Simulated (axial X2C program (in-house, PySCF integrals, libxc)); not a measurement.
## AtAl⁻: relativistic diatomic calculation

System: AtAl⁻. The reference is closed-shell AtAl; the roots are the vertical energy changes on adding an electron to it, which gives states of AtAl⁻. The distance is the PBE0 minimum at charge 0.
Method: EOM-EA-CCSD, two-component X2C with atomic mean-field Coulomb and Gaunt terms, At dyall-acv3z, Al dyall-av3z (cores contracted) (axial X2C program (in-house, PySCF integrals, libxc)).

### The input
```
{"zs": [85, 13], "q": -1, "bas": ["dyall-acv3z", "dyall-av3z"], "r0": 2.73, "eom": "ea", "thr": -1.0, "nmax": 92, "grid": [1, 0.96, 1.045, 0.92, 1.09, 1.15], "rq": 0}
```

The line is the task of a batch: nuclear charges, charge, bases, a first guess of the distance and further settings. This report covers the levels named above. The log is that of the reference distance 2.672 Å.

The run was one of a batch that the task file lists, launched with:
```bash
python <driver script> task.json out
```

### The program's output
```
two-component X2C + atomic mean field  HF
basis functions 229  fitting functions 1256  grid points 5081
iter        total energy     max residual
   1     -23115.715341294     1.26e+02
   2     -23117.448261927     1.13e+02
   3     -23118.581091596     9.33e+01
   4     -23119.617838383     6.38e+01
   5     -23120.613998867     1.56e+01
   6     -23120.719721772     1.94e+00
   7     -23120.758968434     1.12e+00
   8     -23120.771739312     1.08e+00
   9     -23120.775511708     1.03e+00
  10     -23120.777075780     3.93e-01
  11     -23120.777419597     1.08e-01
  12     -23120.777508416     8.21e-02
  13     -23120.777532551     4.37e-02
  14     -23120.777538469     4.20e-02
  15     -23120.777540227     1.26e-02
  16     -23120.777540751     3.89e-03
  17     -23120.777540917     3.59e-03
  18     -23120.777540970     1.18e-03
  19     -23120.777540988     6.65e-04
  20     -23120.777540995     5.10e-04
  21     -23120.777541000     3.86e-04
  22     -23120.777541001     2.09e-04
  23     -23120.777541001     1.35e-04
  24     -23120.777541002     5.93e-05
  25     -23120.777541002     2.57e-05
  26     -23120.777541002     1.24e-05
  27     -23120.777541002     5.21e-06
  28     -23120.777541002     2.36e-06
  29     -23120.777541002     9.35e-07
converged
one-electron -31982.99686225  Coulomb 9099.46078673  exact exchange -433.08286450  xc functional 0.00000000  nuclear repulsion 218.84012652  atomic mean-field constant -22.99872750
correlated 10  virtual 268  natural virtual 92  E(MP2) -0.178358458  MP2 remainder -0.019960363
iter   CCSD correlation   residual
   1     -0.174433740   1.33e-01
   2     -0.181614577   5.48e-02
   3     -0.182485819   1.90e-02
   4     -0.182525021   6.63e-03
   5     -0.182548966   1.79e-03
   6     -0.182543296   8.08e-04
   7     -0.182542666   3.68e-04
   8     -0.182544857   1.68e-04
   9     -0.182544321   7.82e-05
  10     -0.182544505   3.97e-05
  11     -0.182544178   1.76e-05
  12     -0.182544218   7.31e-06
  13     -0.182544227   2.87e-06
(T) -0.007479561648803056  T1 0.0216  D1 0.0334  max T2 0.037
EOM-EA-CCSD roots
2*Omega      energy/Eh   energy/eV  one-particle weight
    1      -0.01233630     -0.3357      0.941
    1       0.01563591      0.4255      0.982
    1       0.02081233      0.5663      0.985
    1       0.02908469      0.7914      0.985
    1       0.05459390      1.4856      0.976
    3      -0.00892259     -0.2428      0.943
    3       0.02890187      0.7865      0.986
    3       0.07370902      2.0057      0.990
    3       0.08589144      2.3372      0.943
    5       0.08365884      2.2765      0.946
    5       0.14174928      3.8572      0.031
    7       0.15527871      4.2253      0.000
```

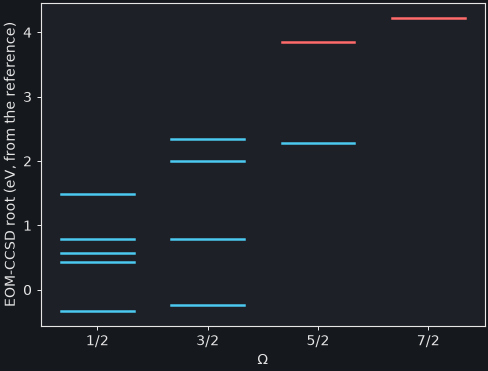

EOM-CCSD roots by Ω at 2.67 Å; roots whose one-particle weight is under 0.8 have the second colour. The lowest has Ω = 1/2 and lies at −0.336 eV, with one-particle weight 0.94. 2 of the 12 roots are less well described at this level.

### Results in brief

- outcome: converged
- HF energy of the reference AtAl: −23120.77754 hartree
- MP2 energy of the reference AtAl: −23120.95590 hartree
- CCSD energy of the reference AtAl (with the MP2 share of the virtual spinors left out of the coupled-cluster step): −23120.98005 hartree
- CCSD(T) energy of the reference AtAl: −23120.98753 hartree
- T1 diagnostic (spinor form; for a closed shell √2 times the usual value): 0.022
- hardware: 1 thread of Intel Xeon (Granite Rapids), 64 GiB of memory available, shared host
- wall time: 9.8 s
- peak memory: 0.74 GiB
